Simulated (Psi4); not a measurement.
# wB97X-V/6-31G(d) (spherical functions) run of C4H2O3 (maleic anhydride)

What is the energy change on altering one bond length of C4H2O3 (maleic anhydride) at wB97X-V/6-31G* (spherical functions)? 

The calculation is run with Psi4 1.11.

1 further run of the same task is left out (set aside as unsound or not needed).

### 1 The system as given

C4H2O3: 9 atoms, total charge 0, spin state singlet. As SMILES, `O=C1C=CC(=O)O1`. Geometry: relaxed at PBE0-D4/def2-TZVP.

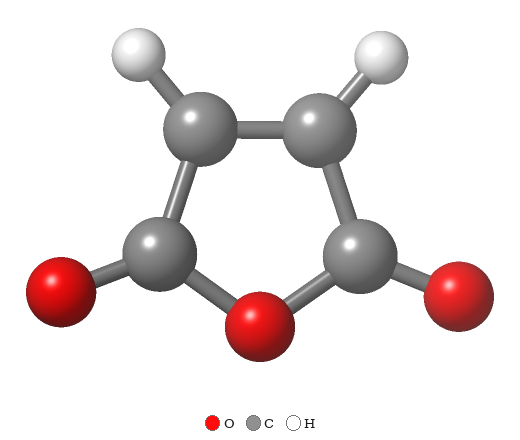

The structure, seen from a chosen angle (oxygen red, carbon grey, hydrogen white).

### 2 The energy at wB97X-V/6-31G(d) (spherical functions)

File c4h2o3.xyz:

```xyz
9
C4H2O3
O      1.550800    -0.922080    -1.678180
C      0.808950    -0.408060    -0.907910
C      0.122230    -0.984350     0.273600
C     -0.607550    -0.026310     0.830050
C     -0.423770     1.210200     0.031960
O     -0.894740     2.288270     0.186300
O      0.440340     0.917020    -1.001400
H      0.247960    -2.016800     0.563920
H     -1.244200    -0.057890     1.701670
```

File c4h2o3.py:

```python
import psi4

psi4.set_memory('1600 MB')
psi4.set_num_threads(1)
psi4.set_output_file('run.log', False)

with open('c4h2o3.xyz') as f:
    atoms = ''.join(f.readlines()[2:])
geom = psi4.geometry('0 1\n' + atoms + 'symmetry c1\nno_reorient\nno_com')

psi4.set_options({
    'basis': '6-31G*',
    'puream': True,
    'e_convergence': 1e-09,
    'd_convergence': 1e-08,
    'scf_type': 'pk',
    'dft_radial_points': 99,
    'dft_spherical_points': 590,
})

e_tot, wfn = psi4.energy('wb97x-v', molecule=geom, return_wfn=True)
print(f'wb97x-v energy: {e_tot:.10f} Eh')
for k, v in sorted(psi4.core.scalar_variables().items()):
    print(f'{k:45s} {v:18.10f}')
```

On the command line:

```sh
python c4h2o3.py
```

run.log:

```text
[...]
  Running in c1 symmetry.
[...]
  Nuclear repulsion =  276.669090699015783
[...]
  Multiplicity = 1
[...]
  Nalpha       = 25
  Nbeta        = 25
[...]
    Number of basis functions: 102
[...]
   @RKS iter   1:  -378.94784411258598   -4.14948e-01   7.36628e-03 DIIS/ADIIS
[...]
   @RKS iter  12:  -379.17082955406789   -1.76215e-12   3.88580e-09 DIIS
[...]
    Orbital Energies [Eh]
    ---------------------
    Doubly Occupied:
       1A    -19.308559     2A    -19.259209     3A    -19.259190
       4A    -10.446932     5A    -10.446890     6A    -10.345449
       7A    -10.344621     8A     -1.294441     9A     -1.223918
      10A     -1.183677    11A     -0.994206    12A     -0.834208
      13A     -0.766932    14A     -0.727413    15A     -0.637443
      16A     -0.632345    17A     -0.598493    18A     -0.581864
      19A     -0.559093    20A     -0.537864    21A     -0.529409
      22A     -0.451198    23A     -0.431207    24A     -0.425302
      25A     -0.399824
[...]
  @RKS Final Energy:  -379.17082955406789
   => Energetics <=
    Nuclear Repulsion Energy =            276.6690906990157828
    One-Electron Energy =               -1064.4570844997815584
    Two-Electron Energy =                 442.4237797303142088
    DFT Exchange-Correlation Energy =     -34.0041632298353420
    Empirical Dispersion Energy =           0.0000000000000000
    VV10 Nonlocal Energy =                  0.1975477462190183
    Total Energy =                       -379.1708295540678932
[...]
 Multipole Moments:
 ------------------------------------------------------------------------------------
     Multipole            Electronic (a.u.)      Nuclear  (a.u.)        Total (a.u.)
 ------------------------------------------------------------------------------------
 L = 1.  Multiply by 2.5417464519 to convert [e a0] to [Debye]
 Dipole X            :        -14.0527224           13.5571220           -0.4956004
 Dipole Y            :        -29.2642923           28.2322626           -1.0320297
 Dipole Z            :         31.9568435          -30.8298424            1.1270011
 Magnitude           :                                                    1.6064982
[...]
```

Standard output:

```text
wb97x-v energy: -379.1708295541 Eh
CURRENT ENERGY                                   -379.1708295541
CURRENT REFERENCE ENERGY                         -379.1708295541
DD SOLVATION ENERGY                                 0.0000000000
DFT FUNCTIONAL TOTAL ENERGY                      -379.1708295541
DFT TOTAL ENERGY                                 -379.1708295541
DFT VV10 ENERGY                                     0.1975477462
DFT XC ENERGY                                     -34.0041632298
GRID ELECTRONS ALPHA                               25.0000000891
GRID ELECTRONS BETA                                25.0000000891
GRID ELECTRONS TOTAL                               50.0000001783
NUCLEAR REPULSION ENERGY                          276.6690906990
ONE-ELECTRON ENERGY                             -1064.4570844998
PCM POLARIZATION ENERGY                             0.0000000000
PE ENERGY                                           0.0000000000
SCF ITERATION ENERGY                             -379.1708295541
SCF ITERATIONS                                     12.0000000000
SCF TOTAL ENERGY                                 -379.1708295541
TWO-ELECTRON ENERGY                               442.4237797303
XC GRID RADIAL POINTS                              99.0000000000
XC GRID SPHERICAL POINTS                          590.0000000000
XC GRID TOTAL POINTS                           486867.0000000000
```

Run time: 1.7 min. Hardware: 1 thread of Intel Xeon 6975P-C (Granite Rapids), shared host; peak memory 0.85 GiB.

### 3 The distorted shape, same level

File input.inp:

```
memory 1600 mb

molecule system {
  O      4.37426055    -1.67086749    -5.14779538
  C      2.97236723    -0.69951047    -3.69219604
  C      1.67465450    -1.78854074    -1.45946572
  C      0.29557017     0.02189248    -0.40792762
  C      0.64286404     2.35855773    -1.91609914
  O     -0.24714027     4.39581477    -1.62443881
  O      2.27579528     1.80452782    -3.86886653
  H      1.91224977    -3.73958848    -0.91084043
  H     -2.35119724    -0.10939625     3.21569025
  units bohr
  symmetry c1
  no_reorient
  no_com
}

set {
  basis 6-31G*
  reference rks
  puream true
  e_convergence 1e-09
  d_convergence 1e-08
  scf_type pk
  dft_radial_points 99
  dft_spherical_points 590
}

energy('wb97x-v')
```

On the command line:

```sh
psi4 -i input.inp -o input.out -n 1
```

input.out:

```text
[...]
  Running in c1 symmetry.
[...]
  Nuclear repulsion =  272.846344266239953
[...]
  Multiplicity = 1
[...]
  Nalpha       = 25
  Nbeta        = 25
[...]
    Number of basis functions: 102
[...]
   @RKS iter   1:  -378.66476809684457   -4.59894e-01   7.57972e-03 DIIS/ADIIS
[...]
   @RKS iter  15:  -378.96192881709248   -3.06954e-12   4.30210e-09 DIIS
[...]
    Orbital Energies [Eh]
    ---------------------
    Doubly Occupied:
       1A    -19.318923     2A    -19.268215     3A    -19.263003
       4A    -10.457646     5A    -10.455976     6A    -10.393354
       7A    -10.349836     8A     -1.302992     9A     -1.229725
      10A     -1.190162    11A     -0.996394    12A     -0.835936
      13A     -0.763973    14A     -0.712706    15A     -0.639253
      16A     -0.630940    17A     -0.594291    18A     -0.574426
      19A     -0.543337    20A     -0.541644    21A     -0.457368
      22A     -0.442921    23A     -0.428682    24A     -0.427844
      25A     -0.387685
[...]
  @RKS Final Energy:  -378.96192881709248
   => Energetics <=
    Nuclear Repulsion Energy =            272.8463442662399530
    One-Electron Energy =               -1056.5187062598581633
    Two-Electron Energy =                 438.3574546191724721
    DFT Exchange-Correlation Energy =     -33.8446030002242466
    Empirical Dispersion Energy =           0.0000000000000000
    VV10 Nonlocal Energy =                  0.1975815575775281
    Total Energy =                       -378.9619288170924847
[...]
 Multipole Moments:
 ------------------------------------------------------------------------------------
     Multipole            Electronic (a.u.)      Nuclear  (a.u.)        Total (a.u.)
 ------------------------------------------------------------------------------------
 L = 1.  Multiply by 2.5417464519 to convert [e a0] to [Debye]
 Dipole X            :        -84.7129903           84.2971127           -0.4158777
 Dipole Y            :        -32.7410058           31.7412101           -0.9997958
 Dipole Z            :        128.6833541         -127.6780871            1.0052670
 Magnitude           :                                                    1.4775343
[...]
```

Wall time 2.3 min (1 thread of Intel Xeon 6975P-C (Granite Rapids), shared host); peak memory 0.85 GiB.

### 4 Outcome

At wB97X-V/6-31G* (spherical functions):

| quantity | value |
| --- | --- |
| first shape: total energy | -379.17083 Eh |
| first shape: dipole moment | 4.08 D |
| first shape: HOMO energy | -10.88 eV |
| first shape: LUMO energy | -0.70 eV |
| first shape: HOMO–LUMO gap | 10.18 eV |
| distorted shape: total energy | -378.96193 Eh |
| distorted shape: dipole moment | 3.76 D |
| distorted shape: HOMO energy | -10.55 eV |
| distorted shape: LUMO energy | -2.50 eV |
| distorted shape: HOMO–LUMO gap | 8.05 eV |
| energy change with the C4–H9 bond stretched from 1.080 to 2.376 Å | 5.684 eV |

With the C4–H9 bond stretched from 1.080 to 2.376 Å the energy rises by 5.68 eV (548 kJ/mol). The first shape isn't relaxed at this level, so the change isn't measured from a minimum. A restricted reference can't describe the breaking bond well at this length.
